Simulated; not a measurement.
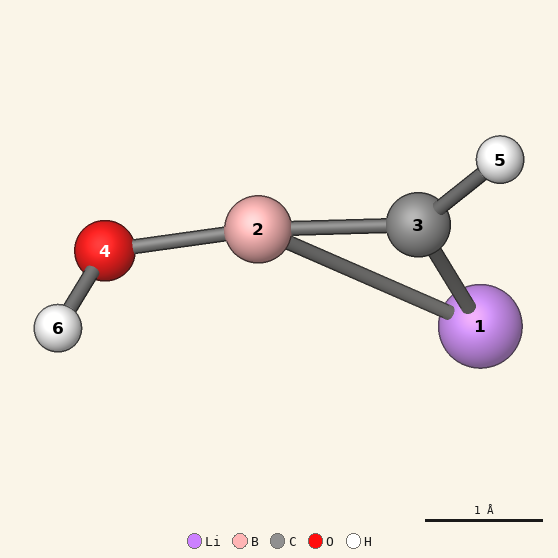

The geometry was computed by an optimisation with PBE-D4/def2-SVP. No frequency run is at hand to confirm it as a minimum.

Which atoms are bonded, and how long are the bonds?

```json
{"bond": "Li1–B2", "length (Å)": "2.574"}
{"bond": "Li1–C3", "length (Å)": "1.909"}
{"bond": "B2–C3", "length (Å)": "1.378"}
{"bond": "B2–O4", "length (Å)": "1.357"}
{"bond": "C3–H5", "length (Å)": "1.097"}
{"bond": "O4–H6", "length (Å)": "0.974"}
```

The calculation behind this (6 atoms in its input) took 48 s on 2 threads of Arm Neoverse N1. The host was shared, so the time is rough. The program was a development build.
